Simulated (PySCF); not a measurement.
NMR shielding calculation of C3H9NSi

System: C3H9NSi.
Method: GIAO B97-2/6-31G NMR shielding, non-relativistic, gas phase (PySCF 2.14.0).

The geometry comes from this level: GFN2-xTB. It belongs to a series of runs on one base structure; here: B97-2/6-31G; guess huckel. Figures and captions count atoms from 1; the log counts them from 0 in places.

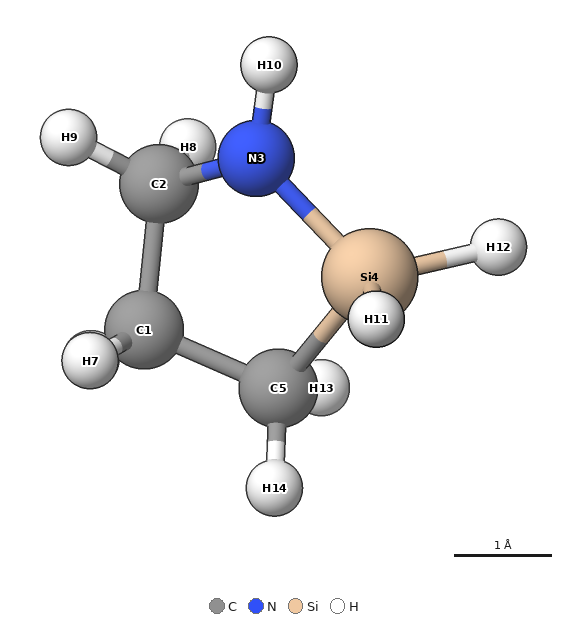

**Figure 1.** The structure as given in the input (ball-and-stick view, seen at a tilt; atoms are numbered from 1 in the order of the input). Bond lengths as drawn: C–C 1.53 Å, C–H 1.09 to 1.10 Å, C–N 1.45 Å, C–Si 1.90 Å, H–N 1.01 Å, H–Si 1.47 Å and N–Si 1.72 Å.

Input
```
{"job": {"kind": "nmr", "xc": "B97-2", "basis": "6-31G", "pop": false, "scf": {"guess": "huckel"}}, "charge": 0, "multiplicity": 1}
C     -0.526112    -1.066742     0.339234
C     -1.316264     0.177668    -0.055721
N     -0.428058     1.303590     0.155139
Si     1.236343     0.944908    -0.055400
C      0.886915    -0.916536    -0.220930
H     -1.020718    -1.971572    -0.019069
H     -0.473724    -1.112488     1.428214
H     -1.633814     0.105877    -1.106192
H     -2.215114     0.287279     0.560238
H     -0.854882     2.205642     0.031299
H      1.981789     1.331927     1.144916
H      1.872920     1.487386    -1.262796
H      0.905254    -1.216534    -1.268767
H      1.584785    -1.560879     0.307669
```

The first line tells a small driver script what to run in PySCF; the rest is the geometry in Å.

Run on 1 CPU thread, shared host.

Launched with:
```bash
OMP_NUM_THREADS=1 python <driver script> task.json out
```

Output
```
final grid: 104896 points
cycle   1  E = -462.4333899287  dE = -7.567e-01  |g| = 2.256e+00  |ddm| = 4.579e+00
cycle   2  E = -457.7759013217  dE =  4.657e+00  |g| = 3.783e+00  |ddm| = 1.466e+01
cycle   3  E = -463.7358726654  dE = -5.960e+00  |g| = 4.981e-01  |ddm| = 1.431e+01
cycle   4  E = -463.8238943526  dE = -8.802e-02  |g| = 2.316e-01  |ddm| = 1.478e+00
cycle   5  E = -463.8378163553  dE = -1.392e-02  |g| = 7.025e-02  |ddm| = 2.980e-01
cycle   6  E = -463.8390794989  dE = -1.263e-03  |g| = 1.099e-02  |ddm| = 8.153e-02
cycle   7  E = -463.8391198918  dE = -4.039e-05  |g| = 2.596e-03  |ddm| = 2.175e-02
cycle   8  E = -463.8391211863  dE = -1.295e-06  |g| = 1.530e-03  |ddm| = 4.328e-03
cycle   9  E = -463.8391217359  dE = -5.496e-07  |g| = 1.337e-04  |ddm| = 1.710e-03
cycle  10  E = -463.8391217391  dE = -3.134e-09  |g| = 8.156e-05  |ddm| = 2.160e-04
cycle  11  E = -463.8391217408  dE = -1.743e-09  |g| = 7.598e-06  |ddm| = 8.969e-05
cycle  12  E = -463.8391217408  dE = -1.614e-11  |g| = 8.064e-07  |ddm| = 1.207e-05
converged SCF energy = -463.8391217408

GIAO shielding tensors (ppm)
atom      isotropic    diamagn.    paramagn.     s11        s22        s33       span
  0 C      172.116     242.265     -70.149    154.499    176.025    185.825     31.325
  1 C      152.572     239.393     -86.821    127.910    150.908    178.900     50.990
  2 N      259.437     324.135     -64.698    207.835    238.667    331.809    123.974
  3 Si     452.156     879.640    -427.484    409.910    441.826    504.732     94.823
  4 C      188.950     247.940     -58.989    171.509    186.572    208.770     37.261
  5 H       31.191      29.847       1.344     26.077     28.806     38.690     12.614
  6 H       31.130      29.628       1.502     25.950     28.719     38.722     12.772
  7 H       30.118      29.294       0.824     24.613     28.115     37.626     13.013
  8 H       29.767      29.532       0.235     24.359     28.045     36.896     12.537
  9 H       34.156      32.001       2.155     23.103     30.873     48.493     25.390
 10 H       28.336      29.432      -1.096     23.704     25.671     35.633     11.929
 11 H       28.458      29.381      -0.923     24.459     25.729     35.187     10.728
 12 H       32.068      30.135       1.933     26.967     29.251     39.986     13.019
 13 H       32.034      29.959       2.074     26.961     28.834     40.306     13.345
```

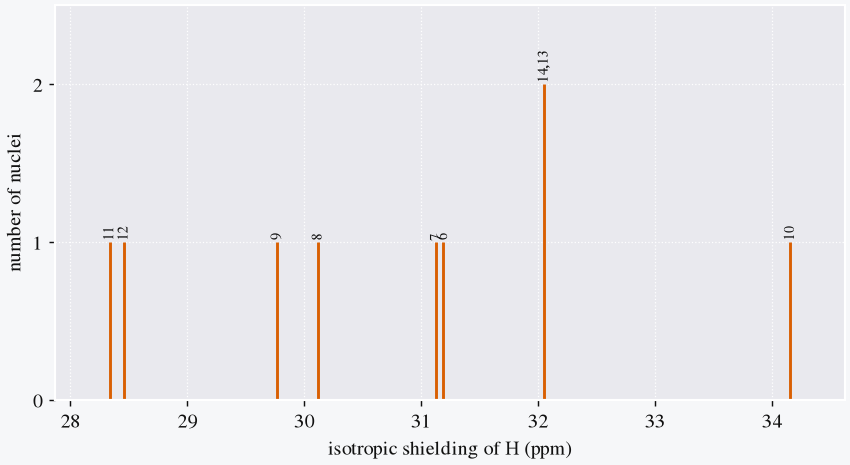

**Figure 2.** Isotropic shieldings of the hydrogen nuclei in this fixed geometry, labelled by atom number; shielding grows to the right, so chemical shift grows to the left. The least shielded is H11 (28.3 ppm), the most shielded H10 (34.2 ppm).

Summary

```tsv
quantity	value
outcome	converged
total energy	−463.839122 hartree
HOMO	−5.78 eV
LUMO	1.16 eV
dipole moment	0.86 D
isotropic shielding, C	152.6 to 189.0 ppm
isotropic shielding, N	259.4 ppm
isotropic shielding, Si	452.2 ppm
isotropic shielding, H	28.3 to 34.2 ppm
wall time	5 s
peak memory	0.45 GiB
```

Notes

Settings chosen away from the usual ones: B97-2/6-31G; guess huckel.

Hardware: one thread of Arm Neoverse V2. The machine was shared with other jobs.
